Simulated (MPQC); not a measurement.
# SVWN5/def2-TZVPPD run of HCl (hydrogen chloride)

Aim: the vertical ionisation energy of HCl (hydrogen chloride) at SVWN5/def2-TZVPPD, from 2 runs. 

The results are computed with MPQC 2.3.1.

14 further runs of the same task are left out: 3 that didn't finish, 11 set aside as unsound or not needed.

**1. The structure to begin with**

HCl: 2 atoms, total charge 0, spin state singlet. SMILES: `Cl`. The coordinates come from a PBE0-D4/def2-TZVP relaxation.

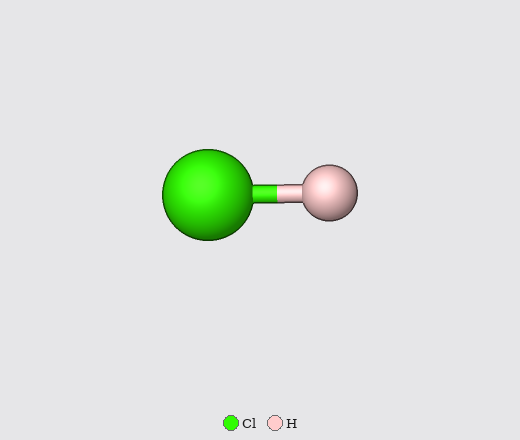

Viewed from a chosen angle; chlorine green, hydrogen pink.

**2. A single-point energy at SVWN5/def2-TZVPPD**

mol.in

```
% ClH
molecule<Molecule>: (
  symmetry = c1
  unit = angstrom
  { atoms geometry } = {
    Cl [ 0.546000      -0.178500       0.280800 ]
    H  [ -0.546000       0.178500      -0.280800 ]
  }
)
basis<GaussianBasisSet>: (
  name = "def2-TZVPPD"
  molecule = $:molecule
  basisdir = "."
  puream = yes
)
mpqc: (
  checkpoint = no
  savestate = no
  restart = no
  do_energy = yes
  do_gradient = no
  optimize = no
  mole<CLKS>: (
    molecule = $:molecule
    basis = $:basis
    total_charge = 0
    memory = 1000000000
    print_evals = yes
    print_npa = yes
    maxiter = 120
    value_accuracy = 1e-08
    functional<StdDenFunctional>: ( name = "SVWN5" )
    integrator<RadialAngularIntegrator>: ( grid = xfine )
    guess_wavefunction<CLHF>: (
      molecule = $:molecule
      total_charge = 0
      memory = 1000000000
      value_accuracy = 1e-3
      basis<GaussianBasisSet>: (
        name = "STO-3G"
        molecule = $:molecule
      )
    )
  )
)
```

The basis set def2-TZVPPD is read from a file made from the Basis Set Exchange's data (not shown).

Started as:

```bash
$ mpqc mol.in > mol.out
```

Standard output:

```text
MPQC: Massively Parallel Quantum Chemistry
[...]
      CLSCF::init: total charge = 0
[...]
      nbasis = 10
[...]
      iter     1 energy = -455.0244678271 delta = 8.54050e-01
[...]
  Integrated electron density error = -0.000002004803
  iter     1 energy = -458.8443055285 delta = 9.29447e-02
  Integrated electron density error = 0.000001939495
  iter     2 energy = -459.2995434945 delta = 3.66219e-02
[...]
  Integrated electron density error = -0.000000000498
  iter     8 energy = -459.3213448513 delta = 3.56182e-06
  Integrated electron density error = -0.000000000498
  iter     9 energy = -459.3213448573 delta = 1.86363e-06
  Integrated electron density error = -0.000000000469
  iter    10 energy = -459.3213448573 delta = 8.12915e-08
  Integrated electron density error = -0.000000000468
  iter    11 energy = -459.3213448573 delta = 1.91522e-08
[...]
  LUMO is    10   A =  -0.038256
  total scf energy = -459.3213448573
Value of the MolecularEnergy: -459.3213448573
[...]
        symmetry = c1
[...]
```

It took 4.8 s on 1 thread of Arm Neoverse V1, shared host; peak memory 0.29 GiB.

**3. The doublet cation, same level**

mol.in

```
molecule<Molecule>: (
    symmetry = c1
    unit = bohr
    { atoms geometry } = {
        Cl [ 1.03179046    -0.33731611     0.53063510 ]
        H  [ -1.03179046     0.33731611    -0.53063510 ]
    }
)
basis<GaussianBasisSet>: (
    name = "def2-TZVPPD"
    molecule = $:molecule
    basisdir = "."
    puream = yes
)
mpqc: (
    checkpoint = no
    savestate = no
    restart = no
    do_energy = yes
    do_gradient = no
    optimize = no
    mole<UKS>: (
        molecule = $:molecule
        basis = $:basis
        total_charge = 1
        multiplicity = 2
        memory = 1000000000
        print_evals = yes
        print_npa = yes
        maxiter = 120
        value_accuracy = 1e-08
        functional<StdDenFunctional>: ( name = "SVWN5" )
        integrator<RadialAngularIntegrator>: ( grid = xfine )
        guess_wavefunction<HSOSHF>: (
            molecule = $:molecule
            total_charge = 1
            multiplicity = 2
            memory = 1000000000
            value_accuracy = 1e-3
            basis<GaussianBasisSet>: (
                name = "STO-3G"
                molecule = $:molecule
            )
            guess_wavefunction<ExtendedHuckelWfn>: (
                molecule = $:molecule
                total_charge = 1
                multiplicity = 2
                basis<GaussianBasisSet>: (
                    name = "STO-3G"
                    molecule = $:molecule
                )
            )
        )
    )
)
```

The basis set def2-TZVPPD is read from a file made from the Basis Set Exchange's data (not shown).

Started as:

```bash
$ mpqc mol.in > mol.out
```

Standard output:

```text
MPQC: Massively Parallel Quantum Chemistry
[...]
      HSOSSCF::init: total charge = 1
[...]
      iter     1 energy = -425.4915156733 delta = 7.61830e-01
[...]
  Integrated electron density error = 0.000003393019
  iter     1 energy = -458.3833275751 delta = 9.00813e-02
  Integrated electron density error = -0.000011188561
  iter     2 energy = -458.8297624528 delta = 3.49520e-02
[...]
  Integrated electron density error = -0.000000000219
  iter    12 energy = -458.8441423984 delta = 3.22346e-08
  Integrated electron density error = -0.000000000219
  iter    13 energy = -458.8441423984 delta = 6.33117e-08
  Integrated electron density error = -0.000000000218
  iter    14 energy = -458.8441423984 delta = 2.19518e-08
  Integrated electron density error = -0.000000000218
  iter    15 energy = -458.8441423984 delta = 2.10992e-08
[...]
  <S^2>      = 0.751730
  total scf energy = -458.8441423984
Value of the MolecularEnergy: -458.8441423984
[...]
        symmetry = c1
[...]
        nbasis = 68
[...]
      nalpha = 9
      nbeta = 8
[...]
```

Wall time 8.4 s (1 thread of Arm Neoverse V1, shared host); peak memory 0.36 GiB.

**4. Summary of results**

Level: SVWN5/def2-TZVPPD.

| quantity | value |
| --- | --- |
| singlet HCl: total energy | -459.32134 Eh |
| singlet HCl: HOMO energy | -8.15 eV |
| singlet HCl: LUMO energy | -1.04 eV |
| singlet HCl: HOMO–LUMO gap | 7.11 eV |
| doublet cation: total energy | -458.84414 Eh |
| doublet cation: ⟨S²⟩ | 0.752 |
| vertical ionisation energy (to the doublet cation) | 12.985 eV |

What this shows: Removing an electron at fixed nuclei costs 12.99 eV (299 kcal/mol). The negative HOMO energy of the first species, 8.15 eV, lies 4.84 eV below that difference.
